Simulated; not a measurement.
BHCl2F2: molecular dynamics (part 1 of 3)

System: BHCl2F2.
Method: RKS CAM-B3LYP-D4/def2-SVP.

It belongs to a series of runs on one base structure; here: dynamics from the highest image of the converged band. Figures and captions count atoms from 1; the log counts them from 0 in places.

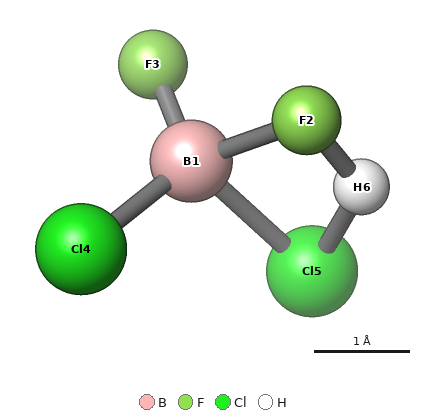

The input geometry (ball-and-stick view, seen at a tilt; atoms are numbered from 1 in the order of the input). Bond lengths as drawn: B–Cl 1.76 to 2.02 Å, B–F 1.32 to 1.54 Å, Cl–H 1.58 Å and F–H 1.15 Å.

### The input
```yaml
crystal:
  periodic: [false, false, false]
  atoms:
    - { symbol: B, position_ang: [-0.075654, -0.261287, 0.003284] }
    - { symbol: F, position_ang: [-0.086813, 0.107241, 1.498297] }
    - { symbol: F, position_ang: [1.113057, -0.001418, -0.500921] }
    - { symbol: Cl, position_ang: [-1.531663, 0.295612, -0.81741] }
    - { symbol: Cl, position_ang: [-0.176158, -2.195834, 0.581991] }
    - { symbol: H, position_ang: [-0.131169, -1.033613, 1.646359] }
basis:
  gaussian: { orbitals: def2-SVP }
hamiltonian:
  xc: cam_b3lyp
  dispersion: d4
md:
  timestep: 0.5
  n_steps: 200
  ensemble: nve
  temperature: 100.0
  initial_velocities: maxwell_boltzmann
  seed: 6875
```

Launch command:
```bash
dft run input.yaml --threads 2 --pin off --max-ram 3072MiB --backend cpu --events-out ev --progress --plain --runs-dir out
```

### The program's output
```
Engine: dft, aarch64-unknown-linux-gnu
Functional definition: CAM-B3LYP
  parameter alpha = 0.19
  parameter beta = 0.46
  parameter omega = 0.33/bohr
  parameter ac = 0.81
  exchange = (1 - alpha - beta)*b88_x + beta*b88_x_sr(omega) + alpha*exact_x + beta*exact_x_lr(omega)
  correlation = (1 - ac)*vwn5_c + ac*lyp_c
852 factors; integrals over basis functions are off by at most 3.2e-4 eV
229 factors; integrals over basis functions are off by at most 6.4e-7 eV
mean field evaluation 1: about -31159.2982 eV, gradient 3.5e1 eV
mean field evaluation 2: about -31158.7485 eV, gradient 4.3e1 eV
mean field evaluation 4: about -31161.3768 eV, gradient 9.8e-1 eV
mean field evaluation 8: about -31161.4237 eV, gradient 4.0e-2 eV
mean field -31161.42371486 eV, -1145.1611995494 hartree, gradient 1.7e-5 eV, S^2 0.000000; 0 other end points of the search recorded, 0 dependent functions left out
the calculation of the forces begins
reference -31161.42380985 eV, -1145.1612030404 hartree; 29, 29 occupied and 54, 54 virtual orbitals, 852 factors
md step     0: t =     0.00 fs  T =   100.0 K  F+E_penalty+E_count = -31161.54460944 eV  E_kin = 0.051704 eV  conserved = -31161.49290544 eV  (27 SCF iters)
these checks for a lower state are left out or cut short: starts, cluster_reference, orbital_swaps, neighbouring_geometries, increment
852 factors; integrals over basis functions are off by at most 3.2e-4 eV
229 factors; integrals over basis functions are off by at most 6.4e-7 eV
mean field evaluation 16: about -31161.3783 eV, gradient 3.6e-1 eV
mean field -31161.42339728 eV, -1145.1611878787 hartree, gradient 1.4e-5 eV, S^2 0.000000; 0 other end points of the search recorded, 0 dependent functions left out
the calculation of the forces begins
reference -31161.42349224 eV, -1145.1611913682 hartree; 29, 29 occupied and 54, 54 virtual orbitals, 852 factors
md step     1: t =     0.50 fs  T =    99.4 K  F+E_penalty+E_count = -31161.54431380 eV  E_kin = 0.051410 eV  conserved = -31161.49290420 eV  (26 SCF iters)
[... from here on the SCF iterations and repeated set-up lines of each step are left out, up to the last step ...]
md step     2: t =     1.00 fs  T =    97.8 K  F+E_penalty+E_count = -31161.54344775 eV  E_kin = 0.050547 eV  conserved = -31161.49290073 eV  (26 SCF iters)
md step     3: t =     1.50 fs  T =    95.1 K  F+E_penalty+E_count = -31161.54206576 eV  E_kin = 0.049171 eV  conserved = -31161.49289523 eV  (26 SCF iters)
md step     4: t =     2.00 fs  T =    91.6 K  F+E_penalty+E_count = -31161.54025220 eV  E_kin = 0.047364 eV  conserved = -31161.49288856 eV  (26 SCF iters)
md step     5: t =     2.50 fs  T =    87.5 K  F+E_penalty+E_count = -31161.53811275 eV  E_kin = 0.045232 eV  conserved = -31161.49288110 eV  (25 SCF iters)
md step     6: t =     3.00 fs  T =    83.0 K  F+E_penalty+E_count = -31161.53576602 eV  E_kin = 0.042893 eV  conserved = -31161.49287346 eV  (25 SCF iters)
md step     7: t =     3.50 fs  T =    78.3 K  F+E_penalty+E_count = -31161.53333348 eV  E_kin = 0.040467 eV  conserved = -31161.49286609 eV  (26 SCF iters)
md step     8: t =     4.00 fs  T =    73.6 K  F+E_penalty+E_count = -31161.53093074 eV  E_kin = 0.038071 eV  conserved = -31161.49285984 eV  (26 SCF iters)
md step     9: t =     4.50 fs  T =    69.2 K  F+E_penalty+E_count = -31161.52865840 eV  E_kin = 0.035804 eV  conserved = -31161.49285481 eV  (25 SCF iters)
md step    10: t =     5.00 fs  T =    65.3 K  F+E_penalty+E_count = -31161.52659689 eV  E_kin = 0.033746 eV  conserved = -31161.49285129 eV  (25 SCF iters)
md step    11: t =     5.50 fs  T =    61.8 K  F+E_penalty+E_count = -31161.52480272 eV  E_kin = 0.031953 eV  conserved = -31161.49284931 eV  (25 SCF iters)
md step    12: t =     6.00 fs  T =    58.9 K  F+E_penalty+E_count = -31161.52330815 eV  E_kin = 0.030459 eV  conserved = -31161.49284905 eV  (25 SCF iters)
md step    13: t =     6.50 fs  T =    56.6 K  F+E_penalty+E_count = -31161.52212203 eV  E_kin = 0.029272 eV  conserved = -31161.49284956 eV  (25 SCF iters)
md step    14: t =     7.00 fs  T =    54.9 K  F+E_penalty+E_count = -31161.52123637 eV  E_kin = 0.028386 eV  conserved = -31161.49285078 eV  (26 SCF iters)
md step    15: t =     7.50 fs  T =    53.7 K  F+E_penalty+E_count = -31161.52063135 eV  E_kin = 0.027779 eV  conserved = -31161.49285219 eV  (26 SCF iters)
md step    16: t =     8.00 fs  T =    53.1 K  F+E_penalty+E_count = -31161.52028352 eV  E_kin = 0.027430 eV  conserved = -31161.49285334 eV  (26 SCF iters)
md step    17: t =     8.50 fs  T =    52.8 K  F+E_penalty+E_count = -31161.52017376 eV  E_kin = 0.027320 eV  conserved = -31161.49285363 eV  (26 SCF iters)
md step    18: t =     9.00 fs  T =    53.1 K  F+E_penalty+E_count = -31161.52029568 eV  E_kin = 0.027443 eV  conserved = -31161.49285261 eV  (25 SCF iters)
md step    19: t =     9.50 fs  T =    53.8 K  F+E_penalty+E_count = -31161.52066278 eV  E_kin = 0.027813 eV  conserved = -31161.49284993 eV  (25 SCF iters)
md step    20: t =    10.00 fs  T =    55.1 K  F+E_penalty+E_count = -31161.52131444 eV  E_kin = 0.028469 eV  conserved = -31161.49284530 eV  (25 SCF iters)
md step    21: t =    10.50 fs  T =    57.0 K  F+E_penalty+E_count = -31161.52232042 eV  E_kin = 0.029482 eV  conserved = -31161.49283850 eV  (27 SCF iters)
md step    22: t =    11.00 fs  T =    59.9 K  F+E_penalty+E_count = -31161.52378397 eV  E_kin = 0.030954 eV  conserved = -31161.49282958 eV  (25 SCF iters)
md step    23: t =    11.50 fs  T =    63.9 K  F+E_penalty+E_count = -31161.52584281 eV  E_kin = 0.033024 eV  conserved = -31161.49281847 eV  (25 SCF iters)
md step    24: t =    12.00 fs  T =    69.4 K  F+E_penalty+E_count = -31161.52866946 eV  E_kin = 0.035864 eV  conserved = -31161.49280526 eV  (25 SCF iters)
md step    25: t =    12.50 fs  T =    76.7 K  F+E_penalty+E_count = -31161.53247028 eV  E_kin = 0.039680 eV  conserved = -31161.49279017 eV  (25 SCF iters)
md step    26: t =    13.00 fs  T =    86.5 K  F+E_penalty+E_count = -31161.53748326 eV  E_kin = 0.044710 eV  conserved = -31161.49277327 eV  (33 SCF iters)
md step    27: t =    13.50 fs  T =    99.1 K  F+E_penalty+E_count = -31161.54397561 eV  E_kin = 0.051221 eV  conserved = -31161.49275500 eV  (33 SCF iters)
md step    28: t =    14.00 fs  T =   115.1 K  F+E_penalty+E_count = -31161.55223894 eV  E_kin = 0.059503 eV  conserved = -31161.49273603 eV  (32 SCF iters)
md step    29: t =    14.50 fs  T =   135.1 K  F+E_penalty+E_count = -31161.56258124 eV  E_kin = 0.069864 eV  conserved = -31161.49271716 eV  (33 SCF iters)
md step    30: t =    15.00 fs  T =   159.8 K  F+E_penalty+E_count = -31161.57531419 eV  E_kin = 0.082614 eV  conserved = -31161.49270017 eV  (33 SCF iters)
md step    31: t =    15.50 fs  T =   189.6 K  F+E_penalty+E_count = -31161.59073012 eV  E_kin = 0.098042 eV  conserved = -31161.49268775 eV  (33 SCF iters)
md step    32: t =    16.00 fs  T =   225.1 K  F+E_penalty+E_count = -31161.60906549 eV  E_kin = 0.116381 eV  conserved = -31161.49268403 eV  (33 SCF iters)
md step    33: t =    16.50 fs  T =   266.4 K  F+E_penalty+E_count = -31161.63044526 eV  E_kin = 0.137751 eV  conserved = -31161.49269462 eV  (32 SCF iters)
md step    34: t =    17.00 fs  T =   313.5 K  F+E_penalty+E_count = -31161.65480663 eV  E_kin = 0.162080 eV  conserved = -31161.49272658 eV  (33 SCF iters)
md step    35: t =    17.50 fs  T =   365.6 K  F+E_penalty+E_count = -31161.68180590 eV  E_kin = 0.189019 eV  conserved = -31161.49278669 eV  (32 SCF iters, 3 dispersion substeps)
md step    36: t =    18.00 fs  T =   421.3 K  F+E_penalty+E_count = -31161.71072997 eV  E_kin = 0.217851 eV  conserved = -31161.49287878 eV  (33 SCF iters, 3 dispersion substeps)
md step    37: t =    18.50 fs  T =   478.6 K  F+E_penalty+E_count = -31161.74045654 eV  E_kin = 0.247457 eV  conserved = -31161.49299911 eV  (33 SCF iters, 3 dispersion substeps)
md step    38: t =    19.00 fs  T =   534.6 K  F+E_penalty+E_count = -31161.76953452 eV  E_kin = 0.276405 eV  conserved = -31161.49312944 eV  (31 SCF iters, 3 dispersion substeps)
md step    39: t =    19.50 fs  T =   586.5 K  F+E_penalty+E_count = -31161.79647159 eV  E_kin = 0.303238 eV  conserved = -31161.49323345 eV  (27 SCF iters, 3 dispersion substeps)
md step    40: t =    20.00 fs  T =   632.5 K  F+E_penalty+E_count = -31161.82027156 eV  E_kin = 0.327010 eV  conserved = -31161.49326145 eV  (31 SCF iters, 3 dispersion substeps)
md step    41: t =    20.50 fs  T =   673.0 K  F+E_penalty+E_count = -31161.84113188 eV  E_kin = 0.347960 eV  conserved = -31161.49317145 eV  (31 SCF iters, 3 dispersion substeps)
md step    42: t =    21.00 fs  T =   711.8 K  F+E_penalty+E_count = -31161.86098459 eV  E_kin = 0.368021 eV  conserved = -31161.49296342 eV  (31 SCF iters, 3 dispersion substeps)
md step    43: t =    21.50 fs  T =   755.6 K  F+E_penalty+E_count = -31161.88338697 eV  E_kin = 0.390677 eV  conserved = -31161.49271044 eV  (31 SCF iters, 3 dispersion substeps)
md step    44: t =    22.00 fs  T =   812.0 K  F+E_penalty+E_count = -31161.91237669 eV  E_kin = 0.419833 eV  conserved = -31161.49254341 eV  (31 SCF iters, 3 dispersion substeps)
md step    45: t =    22.50 fs  T =   885.7 K  F+E_penalty+E_count = -31161.95052372 eV  E_kin = 0.457937 eV  conserved = -31161.49258633 eV  (31 SCF iters, 3 dispersion substeps)
md step    46: t =    23.00 fs  T =   975.3 K  F+E_penalty+E_count = -31161.99716050 eV  E_kin = 0.504290 eV  conserved = -31161.49287049 eV  (30 SCF iters, 3 dispersion substeps)
md step    47: t =    23.50 fs  T =  1072.8 K  F+E_penalty+E_count = -31162.04799253 eV  E_kin = 0.554689 eV  conserved = -31161.49330389 eV  (31 SCF iters, 3 dispersion substeps)
md step    48: t =    24.00 fs  T =  1165.8 K  F+E_penalty+E_count = -31162.09650057 eV  E_kin = 0.602775 eV  conserved = -31161.49372542 eV  (31 SCF iters, 3 dispersion substeps)
md step    49: t =    24.50 fs  T =  1242.4 K  F+E_penalty+E_count = -31162.13635540 eV  E_kin = 0.642359 eV  conserved = -31161.49399609 eV  (31 SCF iters, 3 dispersion substeps)
md step    50: t =    25.00 fs  T =  1294.8 K  F+E_penalty+E_count = -31162.16352781 eV  E_kin = 0.669471 eV  conserved = -31161.49405658 eV  (31 SCF iters, 3 dispersion substeps)
md step    51: t =    25.50 fs  T =  1321.5 K  F+E_penalty+E_count = -31162.17722182 eV  E_kin = 0.683293 eV  conserved = -31161.49392903 eV  (31 SCF iters, 3 dispersion substeps)
md step    52: t =    26.00 fs  T =  1326.6 K  F+E_penalty+E_count = -31162.17958126 eV  E_kin = 0.685900 eV  conserved = -31161.49368159 eV  (31 SCF iters, 3 dispersion substeps)
md step    53: t =    26.50 fs  T =  1317.7 K  F+E_penalty+E_count = -31162.17466990 eV  E_kin = 0.681279 eV  conserved = -31161.49339053 eV  (31 SCF iters, 3 dispersion substeps)
md step    54: t =    27.00 fs  T =  1303.9 K  F+E_penalty+E_count = -31162.16728982 eV  E_kin = 0.674173 eV  conserved = -31161.49311634 eV  (31 SCF iters, 3 dispersion substeps)
md step    55: t =    27.50 fs  T =  1294.1 K  F+E_penalty+E_count = -31162.16199547 eV  E_kin = 0.669096 eV  conserved = -31161.49289968 eV  (31 SCF iters, 3 dispersion substeps)
md step    56: t =    28.00 fs  T =  1295.2 K  F+E_penalty+E_count = -31162.16241033 eV  E_kin = 0.669647 eV  conserved = -31161.49276349 eV  (31 SCF iters, 3 dispersion substeps)
md step    57: t =    28.50 fs  T =  1311.5 K  F+E_penalty+E_count = -31162.17082087 eV  E_kin = 0.678102 eV  conserved = -31161.49271891 eV  (28 SCF iters, 3 dispersion substeps)
md step    58: t =    29.00 fs  T =  1344.6 K  F+E_penalty+E_count = -31162.18797364 eV  E_kin = 0.695206 eV  conserved = -31161.49276807 eV  (31 SCF iters, 3 dispersion substeps)
md step    59: t =    29.50 fs  T =  1392.8 K  F+E_penalty+E_count = -31162.21303151 eV  E_kin = 0.720128 eV  conserved = -31161.49290397 eV  (33 SCF iters, 3 dispersion substeps)
md step    60: t =    30.00 fs  T =  1451.7 K  F+E_penalty+E_count = -31162.24369374 eV  E_kin = 0.750587 eV  conserved = -31161.49310707 eV  (32 SCF iters, 3 dispersion substeps)
md step    61: t =    30.50 fs  T =  1514.8 K  F+E_penalty+E_count = -31162.27653017 eV  E_kin = 0.783190 eV  conserved = -31161.49333991 eV  (33 SCF iters, 3 dispersion substeps)
md step    62: t =    31.00 fs  T =  1574.5 K  F+E_penalty+E_count = -31162.30760157 eV  E_kin = 0.814058 eV  conserved = -31161.49354348 eV  (32 SCF iters, 3 dispersion substeps)
md step    63: t =    31.50 fs  T =  1624.1 K  F+E_penalty+E_count = -31162.33339592 eV  E_kin = 0.839750 eV  conserved = -31161.49364608 eV  (32 SCF iters, 3 dispersion substeps)
md step    64: t =    32.00 fs  T =  1660.1 K  F+E_penalty+E_count = -31162.35193520 eV  E_kin = 0.858346 eV  conserved = -31161.49358908 eV  (32 SCF iters, 3 dispersion substeps)
md step    65: t =    32.50 fs  T =  1683.2 K  F+E_penalty+E_count = -31162.36365957 eV  E_kin = 0.870295 eV  conserved = -31161.49336458 eV  (33 SCF iters, 3 dispersion substeps)
md step    66: t =    33.00 fs  T =  1699.1 K  F+E_penalty+E_count = -31162.37153151 eV  E_kin = 0.878480 eV  conserved = -31161.49305105 eV  (32 SCF iters, 3 dispersion substeps)
md step    67: t =    33.50 fs  T =  1715.8 K  F+E_penalty+E_count = -31162.37990816 eV  E_kin = 0.887123 eV  conserved = -31161.49278469 eV  (32 SCF iters, 3 dispersion substeps)
md step    68: t =    34.00 fs  T =  1740.2 K  F+E_penalty+E_count = -31162.39245346 eV  E_kin = 0.899740 eV  conserved = -31161.49271342 eV  (31 SCF iters, 3 dispersion substeps)
md step    69: t =    34.50 fs  T =  1773.9 K  F+E_penalty+E_count = -31162.41005040 eV  E_kin = 0.917163 eV  conserved = -31161.49288784 eV  (31 SCF iters, 3 dispersion substeps)
md step    70: t =    35.00 fs  T =  1812.0 K  F+E_penalty+E_count = -31162.43008182 eV  E_kin = 0.936853 eV  conserved = -31161.49322850 eV  (31 SCF iters, 3 dispersion substeps)
md step    71: t =    35.50 fs  T =  1845.1 K  F+E_penalty+E_count = -31162.44756814 eV  E_kin = 0.953989 eV  conserved = -31161.49357907 eV  (31 SCF iters, 3 dispersion substeps)
md step    72: t =    36.00 fs  T =  1863.7 K  F+E_penalty+E_count = -31162.45742586 eV  E_kin = 0.963625 eV  conserved = -31161.49380112 eV  (31 SCF iters, 3 dispersion substeps)
md step    73: t =    36.50 fs  T =  1861.9 K  F+E_penalty+E_count = -31162.45650850 eV  E_kin = 0.962674 eV  conserved = -31161.49383462 eV  (31 SCF iters, 3 dispersion substeps)
md step    74: t =    37.00 fs  T =  1839.0 K  F+E_penalty+E_count = -31162.44452637 eV  E_kin = 0.950827 eV  conserved = -31161.49369888 eV  (31 SCF iters, 3 dispersion substeps)
md step    75: t =    37.50 fs  T =  1799.3 K  F+E_penalty+E_count = -31162.42378551 eV  E_kin = 0.930327 eV  conserved = -31161.49345821 eV  (27 SCF iters, 3 dispersion substeps)
md step    76: t =    38.00 fs  T =  1750.4 K  F+E_penalty+E_count = -31162.39823050 eV  E_kin = 0.905041 eV  conserved = -31161.49318943 eV  (31 SCF iters, 3 dispersion substeps)
md step    77: t =    38.50 fs  T =  1700.8 K  F+E_penalty+E_count = -31162.37230914 eV  E_kin = 0.879367 eV  conserved = -31161.49294175 eV  (32 SCF iters, 3 dispersion substeps)
md step    78: t =    39.00 fs  T =  1658.1 K  F+E_penalty+E_count = -31162.35006801 eV  E_kin = 0.857311 eV  conserved = -31161.49275732 eV  (32 SCF iters, 3 dispersion substeps)
md step    79: t =    39.50 fs  T =  1628.2 K  F+E_penalty+E_count = -31162.33450231 eV  E_kin = 0.841842 eV  conserved = -31161.49265996 eV  (32 SCF iters, 3 dispersion substeps)
md step    80: t =    40.00 fs  T =  1614.0 K  F+E_penalty+E_count = -31162.32718557 eV  E_kin = 0.834528 eV  conserved = -31161.49265804 eV  (32 SCF iters, 3 dispersion substeps)
md step    81: t =    40.50 fs  T =  1615.7 K  F+E_penalty+E_count = -31162.32811399 eV  E_kin = 0.835363 eV  conserved = -31161.49275134 eV  (32 SCF iters, 3 dispersion substeps)
md step    82: t =    41.00 fs  T =  1630.0 K  F+E_penalty+E_count = -31162.33572053 eV  E_kin = 0.842792 eV  conserved = -31161.49292818 eV  (32 SCF iters, 3 dispersion substeps)
md step    83: t =    41.50 fs  T =  1651.6 K  F+E_penalty+E_count = -31162.34708527 eV  E_kin = 0.853924 eV  conserved = -31161.49316111 eV  (32 SCF iters, 3 dispersion substeps)
md step    84: t =    42.00 fs  T =  1673.0 K  F+E_penalty+E_count = -31162.35840521 eV  E_kin = 0.865003 eV  conserved = -31161.49340194 eV  (32 SCF iters, 3 dispersion substeps)
md step    85: t =    42.50 fs  T =  1686.9 K  F+E_penalty+E_count = -31162.36579091 eV  E_kin = 0.872211 eV  conserved = -31161.49358009 eV  (32 SCF iters, 3 dispersion substeps)
md step    86: t =    43.00 fs  T =  1688.0 K  F+E_penalty+E_count = -31162.36637917 eV  E_kin = 0.872762 eV  conserved = -31161.49361692 eV  (32 SCF iters, 3 dispersion substeps)
md step    87: t =    43.50 fs  T =  1675.1 K  F+E_penalty+E_count = -31162.35953511 eV  E_kin = 0.866077 eV  conserved = -31161.49345789 eV  (32 SCF iters, 3 dispersion substeps)
md step    88: t =    44.00 fs  T =  1652.7 K  F+E_penalty+E_count = -31162.34763508 eV  E_kin = 0.854516 eV  conserved = -31161.49311945 eV  (32 SCF iters, 3 dispersion substeps)
md step    89: t =    44.50 fs  T =  1630.5 K  F+E_penalty+E_count = -31162.33575257 eV  E_kin = 0.843035 eV  conserved = -31161.49271728 eV  (32 SCF iters, 3 dispersion substeps)
md step    90: t =    45.00 fs  T =  1619.7 K  F+E_penalty+E_count = -31162.32987579 eV  E_kin = 0.837448 eV  conserved = -31161.49242752 eV  (32 SCF iters, 3 dispersion substeps)
md step    91: t =    45.50 fs  T =  1628.1 K  F+E_penalty+E_count = -31162.33422475 eV  E_kin = 0.841814 eV  conserved = -31161.49241093 eV  (32 SCF iters, 3 dispersion substeps)
md step    92: t =    46.00 fs  T =  1656.3 K  F+E_penalty+E_count = -31162.34903417 eV  E_kin = 0.856357 eV  conserved = -31161.49267765 eV  (26 SCF iters, 3 dispersion substeps)
md step    93: t =    46.50 fs  T =  1696.7 K  F+E_penalty+E_count = -31162.37033866 eV  E_kin = 0.877239 eV  conserved = -31161.49309965 eV  (32 SCF iters, 3 dispersion substeps)
md step    94: t =    47.00 fs  T =  1737.5 K  F+E_penalty+E_count = -31162.39183541 eV  E_kin = 0.898344 eV  conserved = -31161.49349092 eV  (32 SCF iters, 3 dispersion substeps)
md step    95: t =    47.50 fs  T =  1767.6 K  F+E_penalty+E_count = -31162.40763056 eV  E_kin = 0.913915 eV  conserved = -31161.49371601 eV  (32 SCF iters, 3 dispersion substeps)
md step    96: t =    48.00 fs  T =  1780.5 K  F+E_penalty+E_count = -31162.41430758 eV  E_kin = 0.920570 eV  conserved = -31161.49373740 eV  (32 SCF iters, 3 dispersion substeps)
md step    97: t =    48.50 fs  T =  1775.4 K  F+E_penalty+E_count = -31162.41156628 eV  E_kin = 0.917970 eV  conserved = -31161.49359669 eV  (32 SCF iters, 3 dispersion substeps)
md step    98: t =    49.00 fs  T =  1756.7 K  F+E_penalty+E_count = -31162.40164993 eV  E_kin = 0.908281 eV  conserved = -31161.49336900 eV  (33 SCF iters, 3 dispersion substeps)
md step    99: t =    49.50 fs  T =  1731.2 K  F+E_penalty+E_count = -31162.38821485 eV  E_kin = 0.895089 eV  conserved = -31161.49312576 eV  (32 SCF iters, 3 dispersion substeps)
md step   100: t =    50.00 fs  T =  1706.4 K  F+E_penalty+E_count = -31162.37520592 eV  E_kin = 0.882287 eV  conserved = -31161.49291938 eV  (32 SCF iters, 3 dispersion substeps)
md step   101: t =    50.50 fs  T =  1688.9 K  F+E_penalty+E_count = -31162.36600768 eV  E_kin = 0.873227 eV  conserved = -31161.49278034 eV  (32 SCF iters, 3 dispersion substeps)
md step   102: t =    51.00 fs  T =  1683.0 K  F+E_penalty+E_count = -31162.36291834 eV  E_kin = 0.870194 eV  conserved = -31161.49272430 eV  (32 SCF iters, 3 dispersion substeps)
md step   103: t =    51.50 fs  T =  1690.6 K  F+E_penalty+E_count = -31162.36687521 eV  E_kin = 0.874119 eV  conserved = -31161.49275639 eV  (32 SCF iters, 3 dispersion substeps)
md step   104: t =    52.00 fs  T =  1710.7 K  F+E_penalty+E_count = -31162.37736439 eV  E_kin = 0.884491 eV  conserved = -31161.49287307 eV  (33 SCF iters, 3 dispersion substeps)
```

Time and hardware: the CAM-B3LYP-D4/def2-SVP dynamics run behind this (6 atoms in its input) took 9.8 min of wall time on 2 threads of Arm Neoverse N1, with a peak memory of 0.19 GiB. The host was shared, and the program was a development build.
